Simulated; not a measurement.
## Molecular dynamics, with input and output: ZnH₃O₂F (part 1 of 3)

System: ZnH₃O₂F.
Method: RKS PBE0/def2-SVP.

It belongs to a series of runs on one base structure; here: dynamics from the highest image of the converged band. Figures and captions count atoms from 1; the log counts them from 0 in places.

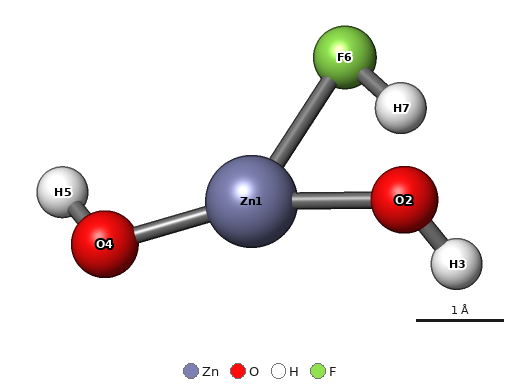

The structure as given in the input (ball-and-stick view, seen at a tilt; atoms are numbered from 1 in the order of the input). Sticks mark near contacts. Bond lengths as drawn: F–H 1.05 Å, F–Zn 2.13 Å, H–O 0.96 Å and O–Zn 1.78 to 1.87 Å.

Summary

| quantity | value |
| --- | --- |
| outcome | finished |
| mean temperature over the second half | 169 K |
| trajectory | 200 steps, 100 fs |
| ensemble | nve |
| temperature in the input | 100.0 K |
| time step | 0.5 fs |
| potential energy (last step) | −55254.8848 eV |
| mean-field energy (last step) | −55254.8848 eV |
| largest force (length of the vector) (last step) | 1.077 eV/Å |
| hardware | 2 threads of Arm Neoverse V2, 24 GiB of memory available, shared host |
| wall time | 6.3 min (CPU time 12 min) |
| peak memory | 0.17 GiB |

So short a trajectory is not equilibrated.

The input
```yaml
crystal:
  periodic: [false, false, false]
  atoms:
    - { symbol: Zn, position_ang: [0.06825, -0.163841, 0.022478] }
    - { symbol: O, position_ang: [-0.031763, 0.15582, 1.863281] }
    - { symbol: H, position_ang: [-0.695698, -0.255492, 2.423596] }
    - { symbol: O, position_ang: [-0.393518, -0.237562, -1.691465] }
    - { symbol: H, position_ang: [0.323276, -0.542415, -2.257256] }
    - { symbol: F, position_ang: [1.908925, -0.648286, 0.980578] }
    - { symbol: H, position_ang: [1.20853, -0.351525, 1.701989] }
basis:
  gaussian: { orbitals: def2-SVP }
hamiltonian:
  xc: pbe0
md:
  timestep: 0.5
  n_steps: 200
  ensemble: nve
  temperature: 100.0
  initial_velocities: maxwell_boltzmann
  seed: 9999
```

Run as:
```bash
dft run input.yaml --threads 2 --pin off --max-ram 3072MiB --backend cpu --events-out ev --progress --plain --runs-dir out
```

Output
```
Engine: dft, aarch64-unknown-linux-gnu
Functional definition: PBE0
  parameter a = 0.25
  parameter kappa = 0.804
  parameter beta = 0.06672455060314922
  exchange = (1 - a)*pbe_x(kappa = kappa, mu = beta*pi^2/3) + a*exact_x
  correlation = pbe_c(beta = beta)
906 factors; integrals over basis functions are off by at most 3.6e-4 eV
mean field evaluation 1: about -55244.6727 eV, gradient 7.7e1 eV
mean field evaluation 2: about -55220.6460 eV, gradient 1.3e2 eV
mean field evaluation 4: about -55254.5578 eV, gradient 7.1e0 eV
mean field evaluation 8: about -55254.7185 eV, gradient 2.4e-1 eV
mean field evaluation 16: about -55254.7185 eV, gradient 7.3e-6 eV
mean field -55254.71854506 eV, -2030.5734535377 hartree, gradient 7.3e-6 eV, S^2 0.000000; 0 other end points of the search recorded, 0 dependent functions left out
the calculation of the forces begins
reference -55254.71857907 eV, -2030.5734547874 hartree; 29, 29 occupied and 59, 59 virtual orbitals, 906 factors
md step     0: t =     0.00 fs  T =   100.0 K  F+E_penalty+E_count = -55254.71854506 eV  E_kin = 0.064630 eV  conserved = -55254.65391506 eV  (27 SCF iters)
these checks for a lower state are left out or cut short: starts, cluster_reference, orbital_swaps, neighbouring_geometries, increment
906 factors; integrals over basis functions are off by at most 3.6e-4 eV
mean field -55254.71727304 eV, -2030.5734067916 hartree, gradient 7.8e-6 eV, S^2 0.000000; 0 other end points of the search recorded, 0 dependent functions left out
the calculation of the forces begins
reference -55254.71730704 eV, -2030.5734080413 hartree; 29, 29 occupied and 59, 59 virtual orbitals, 906 factors
md step     1: t =     0.50 fs  T =    98.1 K  F+E_penalty+E_count = -55254.71727304 eV  E_kin = 0.063388 eV  conserved = -55254.65388498 eV  (26 SCF iters)
[... from here on the SCF iterations and repeated set-up lines of each step are left out, up to the last step ...]
md step     2: t =     1.00 fs  T =    93.2 K  F+E_penalty+E_count = -55254.71402634 eV  E_kin = 0.060231 eV  conserved = -55254.65379524 eV  (26 SCF iters)
md step     3: t =     1.50 fs  T =    87.4 K  F+E_penalty+E_count = -55254.71020625 eV  E_kin = 0.056513 eV  conserved = -55254.65369348 eV  (25 SCF iters)
md step     4: t =     2.00 fs  T =    83.1 K  F+E_penalty+E_count = -55254.70737933 eV  E_kin = 0.053739 eV  conserved = -55254.65364013 eV  (25 SCF iters)
md step     5: t =     2.50 fs  T =    81.5 K  F+E_penalty+E_count = -55254.70636496 eV  E_kin = 0.052698 eV  conserved = -55254.65366682 eV  (24 SCF iters)
md step     6: t =     3.00 fs  T =    82.0 K  F+E_penalty+E_count = -55254.70676274 eV  E_kin = 0.053011 eV  conserved = -55254.65375207 eV  (24 SCF iters)
md step     7: t =     3.50 fs  T =    82.7 K  F+E_penalty+E_count = -55254.70726626 eV  E_kin = 0.053427 eV  conserved = -55254.65383937 eV  (24 SCF iters)
md step     8: t =     4.00 fs  T =    81.5 K  F+E_penalty+E_count = -55254.70652107 eV  E_kin = 0.052645 eV  conserved = -55254.65387629 eV  (24 SCF iters)
md step     9: t =     4.50 fs  T =    77.5 K  F+E_penalty+E_count = -55254.70393099 eV  E_kin = 0.050085 eV  conserved = -55254.65384556 eV  (25 SCF iters)
md step    10: t =     5.00 fs  T =    71.4 K  F+E_penalty+E_count = -55254.69994162 eV  E_kin = 0.046174 eV  conserved = -55254.65376754 eV  (25 SCF iters)
md step    11: t =     5.50 fs  T =    65.1 K  F+E_penalty+E_count = -55254.69574328 eV  E_kin = 0.042061 eV  conserved = -55254.65368255 eV  (25 SCF iters)
md step    12: t =     6.00 fs  T =    60.4 K  F+E_penalty+E_count = -55254.69265108 eV  E_kin = 0.039022 eV  conserved = -55254.65362934 eV  (25 SCF iters)
md step    13: t =     6.50 fs  T =    58.6 K  F+E_penalty+E_count = -55254.69149380 eV  E_kin = 0.037863 eV  conserved = -55254.65363052 eV  (24 SCF iters)
md step    14: t =     7.00 fs  T =    59.7 K  F+E_penalty+E_count = -55254.69225278 eV  E_kin = 0.038567 eV  conserved = -55254.65368539 eV  (24 SCF iters)
md step    15: t =     7.50 fs  T =    62.3 K  F+E_penalty+E_count = -55254.69406822 eV  E_kin = 0.040297 eV  conserved = -55254.65377158 eV  (25 SCF iters)
md step    16: t =     8.00 fs  T =    64.6 K  F+E_penalty+E_count = -55254.69560775 eV  E_kin = 0.041759 eV  conserved = -55254.65384912 eV  (25 SCF iters)
md step    17: t =     8.50 fs  T =    64.7 K  F+E_penalty+E_count = -55254.69569160 eV  E_kin = 0.041815 eV  conserved = -55254.65387702 eV  (24 SCF iters)
md step    18: t =     9.00 fs  T =    62.0 K  F+E_penalty+E_count = -55254.69392326 eV  E_kin = 0.040089 eV  conserved = -55254.65383461 eV  (24 SCF iters)
md step    19: t =     9.50 fs  T =    57.6 K  F+E_penalty+E_count = -55254.69098975 eV  E_kin = 0.037250 eV  conserved = -55254.65373994 eV  (25 SCF iters)
md step    20: t =    10.00 fs  T =    53.7 K  F+E_penalty+E_count = -55254.68836425 eV  E_kin = 0.034717 eV  conserved = -55254.65364737 eV  (25 SCF iters)
md step    21: t =    10.50 fs  T =    52.4 K  F+E_penalty+E_count = -55254.68746943 eV  E_kin = 0.033853 eV  conserved = -55254.65361598 eV  (27 SCF iters)
md step    22: t =    11.00 fs  T =    54.3 K  F+E_penalty+E_count = -55254.68878502 eV  E_kin = 0.035117 eV  conserved = -55254.65366755 eV  (24 SCF iters)
md step    23: t =    11.50 fs  T =    58.4 K  F+E_penalty+E_count = -55254.69152143 eV  E_kin = 0.037752 eV  conserved = -55254.65376980 eV  (24 SCF iters)
md step    24: t =    12.00 fs  T =    62.3 K  F+E_penalty+E_count = -55254.69410371 eV  E_kin = 0.040243 eV  conserved = -55254.65386087 eV  (25 SCF iters)
md step    25: t =    12.50 fs  T =    63.8 K  F+E_penalty+E_count = -55254.69510814 eV  E_kin = 0.041216 eV  conserved = -55254.65389213 eV  (25 SCF iters)
md step    26: t =    13.00 fs  T =    62.1 K  F+E_penalty+E_count = -55254.69401593 eV  E_kin = 0.040162 eV  conserved = -55254.65385424 eV  (25 SCF iters)
md step    27: t =    13.50 fs  T =    58.2 K  F+E_penalty+E_count = -55254.69137810 eV  E_kin = 0.037604 eV  conserved = -55254.65377384 eV  (25 SCF iters)
md step    28: t =    14.00 fs  T =    53.7 K  F+E_penalty+E_count = -55254.68841923 eV  E_kin = 0.034726 eV  conserved = -55254.65369329 eV  (24 SCF iters)
md step    29: t =    14.50 fs  T =    50.6 K  F+E_penalty+E_count = -55254.68638215 eV  E_kin = 0.032733 eV  conserved = -55254.65364956 eV  (25 SCF iters)
md step    30: t =    15.00 fs  T =    50.0 K  F+E_penalty+E_count = -55254.68594400 eV  E_kin = 0.032283 eV  conserved = -55254.65366103 eV  (26 SCF iters)
md step    31: t =    15.50 fs  T =    51.4 K  F+E_penalty+E_count = -55254.68692197 eV  E_kin = 0.033199 eV  conserved = -55254.65372248 eV  (25 SCF iters)
md step    32: t =    16.00 fs  T =    53.5 K  F+E_penalty+E_count = -55254.68835719 eV  E_kin = 0.034551 eV  conserved = -55254.65380654 eV  (25 SCF iters)
md step    33: t =    16.50 fs  T =    54.3 K  F+E_penalty+E_count = -55254.68895097 eV  E_kin = 0.035079 eV  conserved = -55254.65387217 eV  (25 SCF iters)
md step    34: t =    17.00 fs  T =    52.3 K  F+E_penalty+E_count = -55254.68770895 eV  E_kin = 0.033828 eV  conserved = -55254.65388142 eV  (26 SCF iters)
md step    35: t =    17.50 fs  T =    47.5 K  F+E_penalty+E_count = -55254.68452121 eV  E_kin = 0.030700 eV  conserved = -55254.65382143 eV  (26 SCF iters)
md step    36: t =    18.00 fs  T =    41.2 K  F+E_penalty+E_count = -55254.68034081 eV  E_kin = 0.026621 eV  conserved = -55254.65371937 eV  (26 SCF iters)
md step    37: t =    18.50 fs  T =    35.8 K  F+E_penalty+E_count = -55254.67675037 eV  E_kin = 0.023117 eV  conserved = -55254.65363308 eV  (24 SCF iters)
md step    38: t =    19.00 fs  T =    33.2 K  F+E_penalty+E_count = -55254.67507401 eV  E_kin = 0.021458 eV  conserved = -55254.65361592 eV  (25 SCF iters)
md step    39: t =    19.50 fs  T =    33.9 K  F+E_penalty+E_count = -55254.67557545 eV  E_kin = 0.021898 eV  conserved = -55254.65367747 eV  (25 SCF iters)
md step    40: t =    20.00 fs  T =    36.4 K  F+E_penalty+E_count = -55254.67731287 eV  E_kin = 0.023536 eV  conserved = -55254.65377662 eV  (25 SCF iters)
md step    41: t =    20.50 fs  T =    38.5 K  F+E_penalty+E_count = -55254.67875561 eV  E_kin = 0.024903 eV  conserved = -55254.65385244 eV  (25 SCF iters)
md step    42: t =    21.00 fs  T =    38.4 K  F+E_penalty+E_count = -55254.67871159 eV  E_kin = 0.024847 eV  conserved = -55254.65386458 eV  (25 SCF iters)
md step    43: t =    21.50 fs  T =    35.8 K  F+E_penalty+E_count = -55254.67695786 eV  E_kin = 0.023145 eV  conserved = -55254.65381268 eV  (27 SCF iters)
md step    44: t =    22.00 fs  T =    31.8 K  F+E_penalty+E_count = -55254.67426715 eV  E_kin = 0.020539 eV  conserved = -55254.65372817 eV  (25 SCF iters)
md step    45: t =    22.50 fs  T =    28.3 K  F+E_penalty+E_count = -55254.67193507 eV  E_kin = 0.018282 eV  conserved = -55254.65365303 eV  (23 SCF iters)
md step    46: t =    23.00 fs  T =    27.1 K  F+E_penalty+E_count = -55254.67112657 eV  E_kin = 0.017506 eV  conserved = -55254.65362068 eV  (24 SCF iters)
md step    47: t =    23.50 fs  T =    28.9 K  F+E_penalty+E_count = -55254.67234566 eV  E_kin = 0.018701 eV  conserved = -55254.65364488 eV  (24 SCF iters)
md step    48: t =    24.00 fs  T =    33.3 K  F+E_penalty+E_count = -55254.67521429 eV  E_kin = 0.021498 eV  conserved = -55254.65371614 eV  (24 SCF iters)
md step    49: t =    24.50 fs  T =    38.4 K  F+E_penalty+E_count = -55254.67862409 eV  E_kin = 0.024820 eV  conserved = -55254.65380437 eV  (25 SCF iters)
md step    50: t =    25.00 fs  T =    42.3 K  F+E_penalty+E_count = -55254.68121624 eV  E_kin = 0.027348 eV  conserved = -55254.65386815 eV  (24 SCF iters)
md step    51: t =    25.50 fs  T =    43.6 K  F+E_penalty+E_count = -55254.68202887 eV  E_kin = 0.028156 eV  conserved = -55254.65387252 eV  (24 SCF iters)
md step    52: t =    26.00 fs  T =    42.1 K  F+E_penalty+E_count = -55254.68102854 eV  E_kin = 0.027218 eV  conserved = -55254.65381036 eV  (24 SCF iters)
md step    53: t =    26.50 fs  T =    39.4 K  F+E_penalty+E_count = -55254.67919988 eV  E_kin = 0.025486 eV  conserved = -55254.65371423 eV  (25 SCF iters)
md step    54: t =    27.00 fs  T =    37.7 K  F+E_penalty+E_count = -55254.67803106 eV  E_kin = 0.024388 eV  conserved = -55254.65364295 eV  (25 SCF iters)
md step    55: t =    27.50 fs  T =    38.6 K  F+E_penalty+E_count = -55254.67861558 eV  E_kin = 0.024972 eV  conserved = -55254.65364396 eV  (24 SCF iters)
md step    56: t =    28.00 fs  T =    42.1 K  F+E_penalty+E_count = -55254.68093909 eV  E_kin = 0.027221 eV  conserved = -55254.65371782 eV  (25 SCF iters)
md step    57: t =    28.50 fs  T =    46.5 K  F+E_penalty+E_count = -55254.68386825 eV  E_kin = 0.030050 eV  conserved = -55254.65381839 eV  (25 SCF iters)
md step    58: t =    29.00 fs  T =    49.5 K  F+E_penalty+E_count = -55254.68585036 eV  E_kin = 0.031965 eV  conserved = -55254.65388566 eV  (25 SCF iters)
md step    59: t =    29.50 fs  T =    49.4 K  F+E_penalty+E_count = -55254.68582604 eV  E_kin = 0.031941 eV  conserved = -55254.65388513 eV  (24 SCF iters)
md step    60: t =    30.00 fs  T =    46.3 K  F+E_penalty+E_count = -55254.68377165 eV  E_kin = 0.029949 eV  conserved = -55254.65382248 eV  (24 SCF iters)
md step    61: t =    30.50 fs  T =    41.6 K  F+E_penalty+E_count = -55254.68063195 eV  E_kin = 0.026899 eV  conserved = -55254.65373247 eV  (24 SCF iters)
md step    62: t =    31.00 fs  T =    37.3 K  F+E_penalty+E_count = -55254.67779306 eV  E_kin = 0.024136 eV  conserved = -55254.65365734 eV  (24 SCF iters)
md step    63: t =    31.50 fs  T =    35.3 K  F+E_penalty+E_count = -55254.67642270 eV  E_kin = 0.022794 eV  conserved = -55254.65362866 eV  (24 SCF iters)
md step    64: t =    32.00 fs  T =    36.1 K  F+E_penalty+E_count = -55254.67696876 eV  E_kin = 0.023312 eV  conserved = -55254.65365717 eV  (24 SCF iters)
md step    65: t =    32.50 fs  T =    39.1 K  F+E_penalty+E_count = -55254.67898631 eV  E_kin = 0.025256 eV  conserved = -55254.65373025 eV  (25 SCF iters)
md step    66: t =    33.00 fs  T =    42.6 K  F+E_penalty+E_count = -55254.68134175 eV  E_kin = 0.027527 eV  conserved = -55254.65381492 eV  (28 SCF iters)
md step    67: t =    33.50 fs  T =    44.7 K  F+E_penalty+E_count = -55254.68273508 eV  E_kin = 0.028866 eV  conserved = -55254.65386908 eV  (25 SCF iters)
md step    68: t =    34.00 fs  T =    44.1 K  F+E_penalty+E_count = -55254.68235615 eV  E_kin = 0.028496 eV  conserved = -55254.65386024 eV  (25 SCF iters)
md step    69: t =    34.50 fs  T =    41.1 K  F+E_penalty+E_count = -55254.68037448 eV  E_kin = 0.026588 eV  conserved = -55254.65378684 eV  (25 SCF iters)
md step    70: t =    35.00 fs  T =    37.5 K  F+E_penalty+E_count = -55254.67794297 eV  E_kin = 0.024256 eV  conserved = -55254.65368702 eV  (25 SCF iters)
md step    71: t =    35.50 fs  T =    35.6 K  F+E_penalty+E_count = -55254.67660076 eV  E_kin = 0.022980 eV  conserved = -55254.65362078 eV  (25 SCF iters)
md step    72: t =    36.00 fs  T =    36.7 K  F+E_penalty+E_count = -55254.67736125 eV  E_kin = 0.023731 eV  conserved = -55254.65363011 eV  (24 SCF iters)
md step    73: t =    36.50 fs  T =    40.8 K  F+E_penalty+E_count = -55254.68007941 eV  E_kin = 0.026371 eV  conserved = -55254.65370828 eV  (25 SCF iters)
md step    74: t =    37.00 fs  T =    46.0 K  F+E_penalty+E_count = -55254.68355417 eV  E_kin = 0.029749 eV  conserved = -55254.65380482 eV  (25 SCF iters)
md step    75: t =    37.50 fs  T =    50.2 K  F+E_penalty+E_count = -55254.68628799 eV  E_kin = 0.032425 eV  conserved = -55254.65386271 eV  (26 SCF iters)
md step    76: t =    38.00 fs  T =    51.8 K  F+E_penalty+E_count = -55254.68735900 eV  E_kin = 0.033505 eV  conserved = -55254.65385400 eV  (25 SCF iters)
md step    77: t =    38.50 fs  T =    51.2 K  F+E_penalty+E_count = -55254.68686646 eV  E_kin = 0.033077 eV  conserved = -55254.65378977 eV  (26 SCF iters)
md step    78: t =    39.00 fs  T =    49.6 K  F+E_penalty+E_count = -55254.68577952 eV  E_kin = 0.032073 eV  conserved = -55254.65370644 eV  (25 SCF iters)
md step    79: t =    39.50 fs  T =    49.1 K  F+E_penalty+E_count = -55254.68538197 eV  E_kin = 0.031738 eV  conserved = -55254.65364432 eV  (26 SCF iters)
md step    80: t =    40.00 fs  T =    51.1 K  F+E_penalty+E_count = -55254.68663973 eV  E_kin = 0.033009 eV  conserved = -55254.65363113 eV  (26 SCF iters)
md step    81: t =    40.50 fs  T =    55.8 K  F+E_penalty+E_count = -55254.68975890 eV  E_kin = 0.036085 eV  conserved = -55254.65367348 eV  (24 SCF iters)
md step    82: t =    41.00 fs  T =    62.4 K  F+E_penalty+E_count = -55254.69407873 eV  E_kin = 0.040323 eV  conserved = -55254.65375527 eV  (25 SCF iters)
md step    83: t =    41.50 fs  T =    68.8 K  F+E_penalty+E_count = -55254.69832914 eV  E_kin = 0.044487 eV  conserved = -55254.65384198 eV  (25 SCF iters)
md step    84: t =    42.00 fs  T =    73.2 K  F+E_penalty+E_count = -55254.70117696 eV  E_kin = 0.047285 eV  conserved = -55254.65389202 eV  (25 SCF iters)
md step    85: t =    42.50 fs  T =    74.3 K  F+E_penalty+E_count = -55254.70186834 eV  E_kin = 0.047991 eV  conserved = -55254.65387709 eV  (33 SCF iters)
md step    86: t =    43.00 fs  T =    72.5 K  F+E_penalty+E_count = -55254.70066034 eV  E_kin = 0.046860 eV  conserved = -55254.65380064 eV  (32 SCF iters)
md step    87: t =    43.50 fs  T =    69.7 K  F+E_penalty+E_count = -55254.69874799 eV  E_kin = 0.045044 eV  conserved = -55254.65370437 eV  (25 SCF iters)
md step    88: t =    44.00 fs  T =    68.0 K  F+E_penalty+E_count = -55254.69761454 eV  E_kin = 0.043967 eV  conserved = -55254.65364742 eV  (27 SCF iters)
md step    89: t =    44.50 fs  T =    68.8 K  F+E_penalty+E_count = -55254.69813441 eV  E_kin = 0.044468 eV  conserved = -55254.65366673 eV  (25 SCF iters)
md step    90: t =    45.00 fs  T =    71.6 K  F+E_penalty+E_count = -55254.70002035 eV  E_kin = 0.046271 eV  conserved = -55254.65374939 eV  (26 SCF iters)
md step    91: t =    45.50 fs  T =    74.5 K  F+E_penalty+E_count = -55254.70201636 eV  E_kin = 0.048174 eV  conserved = -55254.65384269 eV  (25 SCF iters)
md step    92: t =    46.00 fs  T =    75.5 K  F+E_penalty+E_count = -55254.70269145 eV  E_kin = 0.048799 eV  conserved = -55254.65389203 eV  (25 SCF iters)
md step    93: t =    46.50 fs  T =    73.3 K  F+E_penalty+E_count = -55254.70127543 eV  E_kin = 0.047402 eV  conserved = -55254.65387382 eV  (25 SCF iters)
md step    94: t =    47.00 fs  T =    68.4 K  F+E_penalty+E_count = -55254.69803541 eV  E_kin = 0.044233 eV  conserved = -55254.65380259 eV  (25 SCF iters)
md step    95: t =    47.50 fs  T =    62.4 K  F+E_penalty+E_count = -55254.69406979 eV  E_kin = 0.040354 eV  conserved = -55254.65371623 eV  (26 SCF iters)
md step    96: t =    48.00 fs  T =    57.4 K  F+E_penalty+E_count = -55254.69073260 eV  E_kin = 0.037079 eV  conserved = -55254.65365318 eV  (26 SCF iters)
md step    97: t =    48.50 fs  T =    54.7 K  F+E_penalty+E_count = -55254.68901664 eV  E_kin = 0.035377 eV  conserved = -55254.65363970 eV  (25 SCF iters)
md step    98: t =    49.00 fs  T =    54.9 K  F+E_penalty+E_count = -55254.68913841 eV  E_kin = 0.035458 eV  conserved = -55254.65368063 eV  (25 SCF iters)
md step    99: t =    49.50 fs  T =    56.8 K  F+E_penalty+E_count = -55254.69046130 eV  E_kin = 0.036703 eV  conserved = -55254.65375854 eV  (25 SCF iters)
md step   100: t =    50.00 fs  T =    58.7 K  F+E_penalty+E_count = -55254.69177476 eV  E_kin = 0.037936 eV  conserved = -55254.65383859 eV  (26 SCF iters)
md step   101: t =    50.50 fs  T =    58.7 K  F+E_penalty+E_count = -55254.69184670 eV  E_kin = 0.037966 eV  conserved = -55254.65388047 eV  (25 SCF iters)
md step   102: t =    51.00 fs  T =    56.0 K  F+E_penalty+E_count = -55254.69004998 eV  E_kin = 0.036192 eV  conserved = -55254.65385749 eV  (25 SCF iters)
```
